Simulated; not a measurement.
**Molecular dynamics, with input and output: SnH3ClO2**

The run: molecular dynamics of SnH3ClO2. Method and program: RKS PBE/def2-SVP.

One setting was made poor on purpose. It belongs to a series of runs on one base structure; here: dynamics from the start.

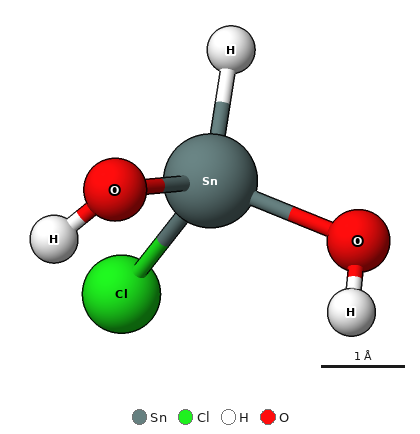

The structure as given in the input (ball-and-stick view, seen at a tilt). Sticks mark near contacts. Bond lengths as drawn: Cl–Sn 2.38 Å, H–O 0.98 Å, H–Sn 1.71 Å and O–Sn 1.99 to 2.00 Å.

## Input file
```yaml
crystal:
  periodic: [false, false, false]
  atoms:
    - { symbol: Sn, position_ang: [0.025105, -0.024852, -0.051152] }
    - { symbol: Cl, position_ang: [-0.157981, -0.013183, 2.318676] }
    - { symbol: H, position_ang: [1.651823, 0.04841, -0.58863] }
    - { symbol: O, position_ang: [-0.891459, 1.57075, -0.819604] }
    - { symbol: H, position_ang: [-1.852209, 1.524095, -0.644264] }
    - { symbol: O, position_ang: [-0.941336, -1.681546, -0.621892] }
    - { symbol: H, position_ang: [-1.298343, -2.120073, 0.176666] }
basis:
  gaussian: { orbitals: def2-SVP }
hamiltonian:
  xc: pbe
md:
  timestep: 2.5
  n_steps: 40
  ensemble: nvt_nose_hoover
  temperature: 200.0
  initial_velocities: maxwell_boltzmann
  seed: 348528
```

Run on 1 thread of Arm Neoverse N1, 24 GiB of memory available, shared host.

Launched with:
```bash
dft run input.yaml --threads 1 --pin off --max-ram 2048MiB --backend cpu --events-out ev --progress --plain --runs-dir out
```

## What the program printed
```
Engine: dft, aarch64-unknown-linux-gnu
Functional definition: PBE
  parameter kappa = 0.804
  parameter beta = 0.06672455060314922
  exchange = pbe_x(kappa = kappa, mu = beta*pi^2/3)
  correlation = pbe_c(beta = beta)
946 factors; their error is unknown
mean field evaluation 1: about -22469.9338 eV, gradient 8.0e1 eV
mean field evaluation 2: about -22337.1888 eV, gradient 2.3e2 eV
mean field evaluation 4: about -22480.7093 eV, gradient 2.1e1 eV
mean field evaluation 8: about -22481.8423 eV, gradient 1.6e-1 eV
mean field evaluation 16: about -22481.8174 eV, gradient 1.2e-4 eV
mean field -22481.81735593 eV, -826.1915491073 hartree, gradient 1.9e-5 eV, S^2 0.000000; 0 other end points of the search recorded, 0 dependent functions left out
the calculation of the forces begins
reference -22481.81739373 eV, -826.1915504964 hartree; 29, 29 occupied and 58, 58 virtual orbitals, 946 factors
md step     0: t =     0.00 fs  T =   200.0 K  F+E_penalty+E_count = -22481.81735593 eV  E_kin = 0.129260 eV  conserved = -22481.68809593 eV  (27 SCF iters)
these checks for a lower state are left out or cut short: starts, cluster_reference, orbital_swaps, neighbouring_geometries, increment
946 factors; their error is unknown
mean field -22481.78455889 eV, -826.1903438384 hartree, gradient 1.8e-5 eV, S^2 0.000000; 0 other end points of the search recorded, 0 dependent functions left out
[... from here on the field's lines of each further geometry are left out, up to the last ...]
md step     1: t =     2.50 fs  T =   174.4 K  F+E_penalty+E_count = -22481.78455889 eV  E_kin = 0.112704 eV  conserved = -22481.67185727 eV  (28 SCF iters)
md step     2: t =     5.00 fs  T =   158.0 K  F+E_penalty+E_count = -22481.78088551 eV  E_kin = 0.102116 eV  conserved = -22481.67879048 eV  (29 SCF iters)
md step     3: t =     7.50 fs  T =   149.2 K  F+E_penalty+E_count = -22481.78609400 eV  E_kin = 0.096440 eV  conserved = -22481.68971738 eV  (27 SCF iters)
md step     4: t =    10.00 fs  T =   122.2 K  F+E_penalty+E_count = -22481.75848358 eV  E_kin = 0.078992 eV  conserved = -22481.67962050 eV  (27 SCF iters)
md step     5: t =    12.50 fs  T =   100.2 K  F+E_penalty+E_count = -22481.74833284 eV  E_kin = 0.064773 eV  conserved = -22481.68377751 eV  (28 SCF iters)
md step     6: t =    15.00 fs  T =    99.3 K  F+E_penalty+E_count = -22481.75399986 eV  E_kin = 0.064171 eV  conserved = -22481.69016655 eV  (28 SCF iters)
md step     7: t =    17.50 fs  T =    96.8 K  F+E_penalty+E_count = -22481.74523894 eV  E_kin = 0.062543 eV  conserved = -22481.68319208 eV  (28 SCF iters)
md step     8: t =    20.00 fs  T =    90.2 K  F+E_penalty+E_count = -22481.74495909 eV  E_kin = 0.058276 eV  conserved = -22481.68736895 eV  (28 SCF iters)
md step     9: t =    22.50 fs  T =    90.0 K  F+E_penalty+E_count = -22481.74704781 eV  E_kin = 0.058173 eV  conserved = -22481.68978518 eV  (27 SCF iters)
md step    10: t =    25.00 fs  T =    96.7 K  F+E_penalty+E_count = -22481.74585456 eV  E_kin = 0.062467 eV  conserved = -22481.68457389 eV  (29 SCF iters)
md step    11: t =    27.50 fs  T =    98.2 K  F+E_penalty+E_count = -22481.75145365 eV  E_kin = 0.063445 eV  conserved = -22481.68952498 eV  (27 SCF iters)
md step    12: t =    30.00 fs  T =    94.4 K  F+E_penalty+E_count = -22481.74834358 eV  E_kin = 0.061041 eV  conserved = -22481.68918790 eV  (26 SCF iters)
md step    13: t =    32.50 fs  T =   104.3 K  F+E_penalty+E_count = -22481.75001999 eV  E_kin = 0.067382 eV  conserved = -22481.68494826 eV  (26 SCF iters)
md step    14: t =    35.00 fs  T =   112.5 K  F+E_penalty+E_count = -22481.76063031 eV  E_kin = 0.072704 eV  conserved = -22481.69074648 eV  (28 SCF iters)
md step    15: t =    37.50 fs  T =   102.4 K  F+E_penalty+E_count = -22481.75179504 eV  E_kin = 0.066169 eV  conserved = -22481.68899411 eV  (28 SCF iters)
md step    16: t =    40.00 fs  T =    98.0 K  F+E_penalty+E_count = -22481.74316466 eV  E_kin = 0.063344 eV  conserved = -22481.68374272 eV  (29 SCF iters)
md step    17: t =    42.50 fs  T =   104.0 K  F+E_penalty+E_count = -22481.75402184 eV  E_kin = 0.067202 eV  conserved = -22481.69134881 eV  (29 SCF iters)
md step    18: t =    45.00 fs  T =    87.7 K  F+E_penalty+E_count = -22481.73910915 eV  E_kin = 0.056691 eV  conserved = -22481.68756475 eV  (28 SCF iters)
md step    19: t =    47.50 fs  T =    73.8 K  F+E_penalty+E_count = -22481.72298849 eV  E_kin = 0.047713 eV  conserved = -22481.68098560 eV  (28 SCF iters)
md step    20: t =    50.00 fs  T =    87.3 K  F+E_penalty+E_count = -22481.74073914 eV  E_kin = 0.056392 eV  conserved = -22481.69066565 eV  (29 SCF iters)
md step    21: t =    52.50 fs  T =    85.2 K  F+E_penalty+E_count = -22481.73254191 eV  E_kin = 0.055034 eV  conserved = -22481.68452397 eV  (29 SCF iters)
md step    22: t =    55.00 fs  T =    73.3 K  F+E_penalty+E_count = -22481.71661472 eV  E_kin = 0.047382 eV  conserved = -22481.67693314 eV  (28 SCF iters)
md step    23: t =    57.50 fs  T =    83.1 K  F+E_penalty+E_count = -22481.73383957 eV  E_kin = 0.053687 eV  conserved = -22481.68857640 eV  (29 SCF iters)
md step    24: t =    60.00 fs  T =    80.5 K  F+E_penalty+E_count = -22481.72064450 eV  E_kin = 0.052029 eV  conserved = -22481.67784304 eV  (29 SCF iters)
md step    25: t =    62.50 fs  T =    57.3 K  F+E_penalty+E_count = -22481.69323352 eV  E_kin = 0.037008 eV  conserved = -22481.66616997 eV  (28 SCF iters)
md step    26: t =    65.00 fs  T =    53.5 K  F+E_penalty+E_count = -22481.70780564 eV  E_kin = 0.034570 eV  conserved = -22481.68379392 eV  (27 SCF iters)
md step    27: t =    67.50 fs  T =    47.1 K  F+E_penalty+E_count = -22481.67902199 eV  E_kin = 0.030410 eV  conserved = -22481.65976389 eV  (29 SCF iters)
md step    28: t =    70.00 fs  T =    34.7 K  F+E_penalty+E_count = -22481.64687233 eV  E_kin = 0.022437 eV  conserved = -22481.63610015 eV  (29 SCF iters)
md step    29: t =    72.50 fs  T =    59.7 K  F+E_penalty+E_count = -22481.69619451 eV  E_kin = 0.038605 eV  conserved = -22481.66988434 eV  (29 SCF iters)
md step    30: t =    75.00 fs  T =    66.6 K  F+E_penalty+E_count = -22481.62384546 eV  E_kin = 0.043019 eV  conserved = -22481.59400536 eV  (29 SCF iters)
md step    31: t =    77.50 fs  T =    85.9 K  F+E_penalty+E_count = -22481.55832738 eV  E_kin = 0.055485 eV  conserved = -22481.51713686 eV  (30 SCF iters)
md step    32: t =    80.00 fs  T =   190.7 K  F+E_penalty+E_count = -22481.68732232 eV  E_kin = 0.123243 eV  conserved = -22481.58046666 eV  (28 SCF iters)
md step    33: t =    82.50 fs  T =   229.3 K  F+E_penalty+E_count = -22481.29521241 eV  E_kin = 0.148212 eV  conserved = -22481.16659530 eV  (31 SCF iters)
md step    34: t =    85.00 fs  T =   639.0 K  F+E_penalty+E_count = -22480.77749293 eV  E_kin = 0.413011 eV  conserved = -22480.39053758 eV  (56 SCF iters)
md step    35: t =    87.50 fs  T =   301.2 K  F+E_penalty+E_count = -22480.53932566 eV  E_kin = 0.194680 eV  conserved = -22480.37718073 eV  (29 SCF iters)
md step    36: t =    90.00 fs  T =  1262.7 K  F+E_penalty+E_count = -22481.72085585 eV  E_kin = 0.816113 eV  conserved = -22480.94682782 eV  (34 SCF iters)
md step    37: t =    92.50 fs  T = 20188.1 K  F+E_penalty+E_count = -22476.41652601 eV  E_kin = 13.047579 eV  conserved = -22463.30000086 eV  (33 SCF iters)
md step    38: t =    95.00 fs  T = 86972.7 K  F+E_penalty+E_count = -22475.06195328 eV  E_kin = 56.210445 eV  conserved = -22410.54150292 eV  (355 SCF iters)
md step    39: t =    97.50 fs  T = 51428.8 K  F+E_penalty+E_count = -22474.74454963 eV  E_kin = 33.238414 eV  conserved = -22410.77640749 eV  (70 SCF iters)
the calculation of the forces begins
reference -22474.73002630 eV, -825.9310945473 hartree; 29, 29 occupied and 58, 58 virtual orbitals, 946 factors
946 factors; their error is unknown
mean field evaluation 448: about -22445.0295 eV, gradient 7.8e1 eV
mean field evaluation 480: about -22474.7293 eV, gradient 2.6e-3 eV
mean field -22474.72997031 eV, -825.9310924896 hartree, gradient 2.0e-5 eV, S^2 0.000000; 8 other end points of the search recorded, 0 dependent functions left out
the calculation of the forces begins
reference -22474.73002630 eV, -825.9310945473 hartree; 29, 29 occupied and 58, 58 virtual orbitals, 946 factors
md step    40: t =   100.00 fs  T = 34079.3 K  F+E_penalty+E_count = -22474.72997031 eV  E_kin = 22.025427 eV  conserved = -22410.78247037 eV  (225 SCF iters)
```

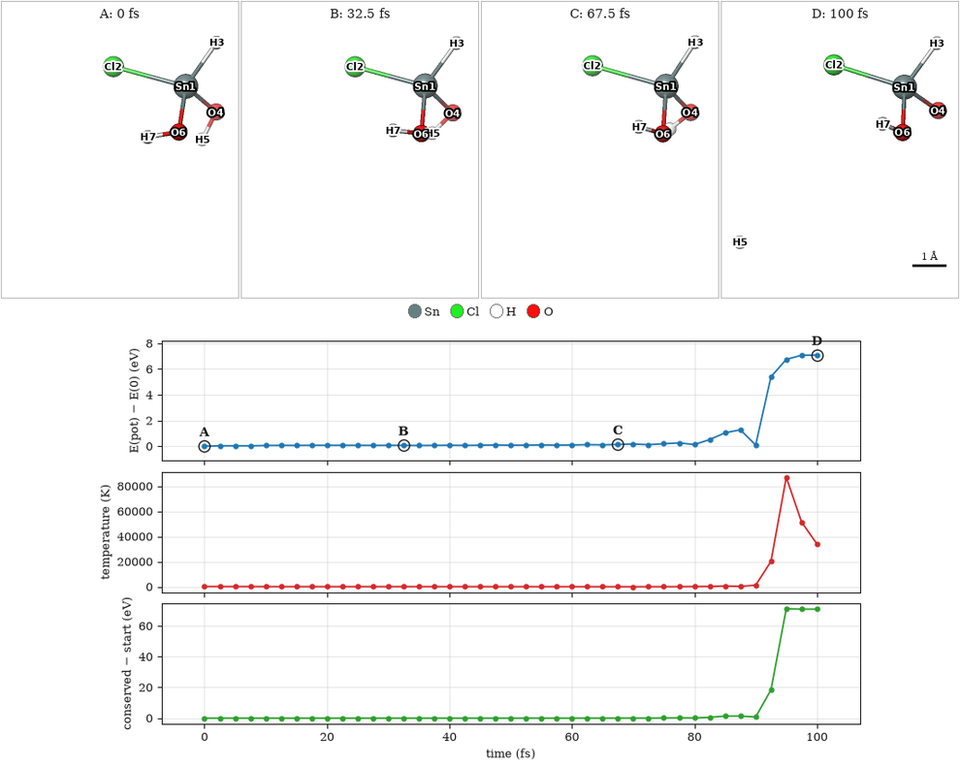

Frames of the molecular dynamics (ball-and-stick, seen at a tilt) above the curves, on which the letters mark them. The trajectory kept here has 41 frames over 100 fs. The temperature starts at 200 K, ranges from 35 to 86973 K and averages 9338 K over the second half. The potential energy ends 7.087 eV above its first value. The conserved quantity stays within 71 eV. After an unweighted best fit of the last frame on the first, the root-mean-square displacement is 2.12 Å, and H5 has moved furthest (4.84 Å).

```
Total energy: -22474.73002630 eV, -825.9310945473 hartree
Atom 0 at     0.031109    -0.056257    -0.040157 Å, force    -0.449704     0.309075    -0.617075 eV/Å
Atom 1 at    -0.161931     0.078756     2.299220 Å, force    -0.034226    -0.096621     0.291727 eV/Å
Atom 2 at     1.673215     0.015450    -0.524949 Å, force     0.391552    -0.149854    -0.004542 eV/Å
Atom 3 at    -0.616048     1.568833    -0.972951 Å, force    -0.036462    -0.156257     0.142629 eV/Å
Atom 4 at    -6.830664     1.916319     3.593447 Å, force     0.002488     0.000076    -0.001618 eV/Å
Atom 5 at    -0.972837    -1.652290    -0.753242 Å, force     0.148622     0.062622     0.159140 eV/Å
Atom 6 at    -0.780812    -2.448133    -0.216677 Å, force    -0.022270     0.030959     0.029740 eV/Å
Dipole moment:    -0.083772    -0.400430     0.388779 e Å
```

## Trajectory as extended XYZ (Å, eV, eV/Å), 13 of the 41 frames kept, from step=0 to step=40
```
7
Properties=species:S:1:pos:R:3:forces:R:3 step=0 time_fs=0.0 energy=-22481.81736 temperature=200.0
Sn    0.0251   -0.0249   -0.0512   -0.0022   0.0034  -0.0036
Cl   -0.1580   -0.0132    2.3187    0.0000  -0.0009   0.0027
H     1.6518    0.0484   -0.5886   -0.0001  -0.0003   0.0001
O    -0.8915    1.5708   -0.8196   -0.0040  -0.0013   0.0016
H    -1.8522    1.5241   -0.6443    0.0057   0.0004  -0.0011
O    -0.9413   -1.6815   -0.6219   -0.0004  -0.0031   0.0010
H    -1.2983   -2.1201    0.1767    0.0011   0.0017  -0.0008
7
Properties=species:S:1:pos:R:3:forces:R:3 step=3 time_fs=7.5 energy=-22481.78609 temperature=149.2
Sn    0.0249   -0.0276   -0.0460    0.6563  -0.3829  -0.1277
Cl   -0.1589    0.0023    2.2911   -0.0581   0.0016   0.4831
H     1.6942   -0.0109   -0.5156   -0.2586   0.0417  -0.0170
O    -0.8925    1.5501   -0.7922   -0.1167   0.2965  -0.1733
H    -1.8231    1.5001   -0.5036   -0.1641   0.1136  -0.0473
O    -0.9443   -1.6641   -0.6365   -0.1072  -0.1574  -0.1980
H    -1.2475   -2.2047    0.1187    0.0484   0.0869   0.0801
7
Properties=species:S:1:pos:R:3:forces:R:3 step=7 time_fs=17.5 energy=-22481.74524 temperature=96.8
Sn    0.0279   -0.0339   -0.0399    0.5479  -0.3859  -0.4924
Cl   -0.1616    0.0229    2.2666   -0.1005  -0.0246   0.9565
H     1.6946   -0.0527   -0.4755   -0.1135   0.0921  -0.0943
O    -0.9054    1.5384   -0.7635   -1.1118   0.4809   0.1313
H    -1.8269    1.5576   -0.3754    0.8936   0.0131  -0.4288
O    -0.9542   -1.6496   -0.6648   -0.1595  -0.3175   0.0458
H    -1.1412   -2.2470    0.0910    0.0439   0.1419  -0.1182
7
Properties=species:S:1:pos:R:3:forces:R:3 step=10 time_fs=25.0 energy=-22481.74586 temperature=96.7
Sn    0.0324   -0.0407   -0.0377    0.1964   0.0392  -0.8538
Cl   -0.1653    0.0381    2.2644   -0.0710  -0.0670   0.9837
H     1.6920   -0.0306   -0.5191   -0.1615   0.0765  -0.0273
O    -0.9244    1.5456   -0.7499   -0.7617   0.3120   0.1964
H    -1.8219    1.6379   -0.3238    0.8561  -0.1783  -0.3684
O    -0.9663   -1.6466   -0.6895    0.0028  -0.2090   0.2652
H    -1.0534   -2.2520    0.0793   -0.0610   0.0267  -0.1957
7
Properties=species:S:1:pos:R:3:forces:R:3 step=13 time_fs=32.5 energy=-22481.75002 temperature=104.3
Sn    0.0376   -0.0473   -0.0392   -0.6125   0.3841  -0.7846
Cl   -0.1702    0.0523    2.2768   -0.0039  -0.1070   0.6990
H     1.6413    0.0330   -0.5907    0.2570   0.0169  -0.0741
O    -0.9412    1.5593   -0.7421   -0.5255  -0.0245   0.3963
H    -1.8086    1.6797   -0.2643    0.8156  -0.2186  -0.4011
O    -0.9779   -1.6470   -0.7099    0.1535  -0.0791   0.3502
H    -1.0035   -2.2916    0.0313   -0.0842   0.0282  -0.1857
7
Properties=species:S:1:pos:R:3:forces:R:3 step=17 time_fs=42.5 energy=-22481.75402 temperature=104.0
Sn    0.0414   -0.0533   -0.0470   -0.4952   0.4479  -0.4531
Cl   -0.1766    0.0690    2.3089    0.0878  -0.1388   0.0795
H     1.6338    0.1121   -0.6859   -0.0183  -0.1081   0.1112
O    -0.9516    1.5686   -0.7308    0.5054  -0.4596   0.0029
H    -1.7515    1.6625   -0.1862   -0.2792   0.0598   0.1163
O    -0.9853   -1.6465   -0.7256    0.1635   0.2579  -0.0318
H    -0.9959   -2.3821   -0.0870    0.0361  -0.0591   0.1750
7
Properties=species:S:1:pos:R:3:forces:R:3 step=20 time_fs=50.0 energy=-22481.74074 temperature=87.3
Sn    0.0418   -0.0556   -0.0556   -0.6007   0.2821   0.1817
Cl   -0.1801    0.0792    2.3358    0.1302  -0.1654  -0.3550
H     1.6124    0.1137   -0.6947    0.2379  -0.0957   0.0238
O    -0.9488    1.5603   -0.7170    0.2797  -0.3011   0.0017
H    -1.7322    1.6566   -0.1458   -0.2092   0.0875   0.0450
O    -0.9847   -1.6416   -0.7338    0.0804   0.2437  -0.1251
H    -0.9749   -2.4173   -0.1465    0.0816  -0.0512   0.2279
7
Properties=species:S:1:pos:R:3:forces:R:3 step=23 time_fs=57.5 energy=-22481.73384 temperature=83.1
Sn    0.0399   -0.0565   -0.0636    0.2162   0.1773   0.5390
Cl   -0.1816    0.0870    2.3579    0.1476  -0.1950  -0.6476
H     1.6768    0.0635   -0.6767   -0.3526  -0.0760   0.2068
O    -0.9422    1.5433   -0.6995    0.0568   0.1300  -0.2135
H    -1.7308    1.6788   -0.1418   -0.0978  -0.0036   0.0490
O    -0.9813   -1.6339   -0.7424   -0.0082   0.0723  -0.0878
H    -0.9134   -2.4031   -0.1492    0.0380  -0.1050   0.1542
7
Properties=species:S:1:pos:R:3:forces:R:3 step=27 time_fs=67.5 energy=-22481.67902 temperature=47.1
Sn    0.0372   -0.0568   -0.0697    0.0407   0.0363   1.1639
Cl   -0.1803    0.0931    2.3724    0.1195  -0.2127  -0.8195
H     1.6762   -0.0494   -0.5564    0.1049   0.0689  -0.0502
O    -0.9372    1.5303   -0.6837    1.3716   0.1885  -1.3891
H    -1.7076    1.6810   -0.1617   -1.5040   0.2414   1.0446
O    -0.9767   -1.6279   -0.7523   -0.0139  -0.3020   0.1965
H    -0.8203   -2.3660   -0.1251   -0.1188  -0.0205  -0.1461
7
Properties=species:S:1:pos:R:3:forces:R:3 step=30 time_fs=75.0 energy=-22481.62384 temperature=66.6
Sn    0.0353   -0.0568   -0.0684    0.5249  -0.0204   1.0091
Cl   -0.1770    0.0939    2.3691    0.0733  -0.1918  -0.7698
H     1.7317   -0.0991   -0.4899   -0.3745   0.1129   0.0061
O    -0.9385    1.5395   -0.6865    2.5519  -0.0927  -2.1126
H    -1.6859    1.6408   -0.1560   -2.6586   0.4128   1.8350
O    -0.9742   -1.6319   -0.7552   -0.0265  -0.2496   0.1642
H    -0.8032   -2.3854   -0.1502   -0.0905   0.0289  -0.1319
7
Properties=species:S:1:pos:R:3:forces:R:3 step=33 time_fs=82.5 energy=-22481.29521 temperature=229.3
Sn    0.0349   -0.0570   -0.0622   -0.4523   0.0435   0.8173
Cl   -0.1725    0.0917    2.3541    0.0211  -0.1558  -0.5787
H     1.6760   -0.0952   -0.4363    0.4566   0.0870  -0.2300
O    -0.9451    1.5607   -0.6981    6.7854  -0.7395  -4.9433
H    -1.6335    1.6023   -0.1788   -6.7907   0.6605   4.8940
O    -0.9732   -1.6412   -0.7550   -0.0308  -0.0656   0.0698
H    -0.8218   -2.4392   -0.2054    0.0107   0.1699  -0.0292
7
Properties=species:S:1:pos:R:3:forces:R:3 step=37 time_fs=92.5 energy=-22476.41653 temperature=20188.1
Sn    0.0328   -0.0572   -0.0483    0.0966   0.3236  -0.2487
Cl   -0.1659    0.0848    2.3209   -0.0185  -0.1144  -0.1027
H     1.7279   -0.0266   -0.4865   -0.4143   0.0342   0.0118
O    -0.9566    1.5852   -0.7143   40.7809  -2.8131 -29.7107
H    -1.4906    1.6078   -0.3144  -40.5652   2.1911  29.9441
O    -0.9738   -1.6518   -0.7544    0.0446   0.2427   0.0197
H    -0.8176   -2.4702   -0.2415    0.0759   0.1360   0.0864
7
Properties=species:S:1:pos:R:3:forces:R:3 step=40 time_fs=100.0 energy=-22474.72997 temperature=34079.3
Sn    0.0311   -0.0563   -0.0402   -0.4497   0.3091  -0.6171
Cl   -0.1619    0.0788    2.2992   -0.0342  -0.0966   0.2917
H     1.6732    0.0154   -0.5249    0.3916  -0.1499  -0.0045
O    -0.6160    1.5688   -0.9730   -0.0365  -0.1563   0.1426
H    -6.8307    1.9163    3.5934    0.0025   0.0001  -0.0016
O    -0.9728   -1.6523   -0.7532    0.1486   0.0626   0.1591
H    -0.7808   -2.4481   -0.2167   -0.0223   0.0310   0.0297
```

## Summary

- outcome: finished
- mean temperature over the second half: 9338 K
- trajectory: 40 steps, 100 fs
- ensemble: nvt_nose_hoover
- temperature in the input: 200.0 K
- time step: 2.5 fs
- potential energy (last step): −22474.7300 eV
- mean-field energy (last step): −22474.7300 eV
- largest force (length of the vector) (last step): 0.824 eV/Å
- wall time: 3.2 min
- peak memory: 0.16 GiB

A deliberately poor setting: time step. So short a trajectory is not equilibrated. The temperature stays far from the 200 K of the thermostat over the second half: the run isn't equilibrated. The integration failed: the conserved energy drifts or the temperature runs away, so the later frames and the averages aren't results; the time step is too long for this system.
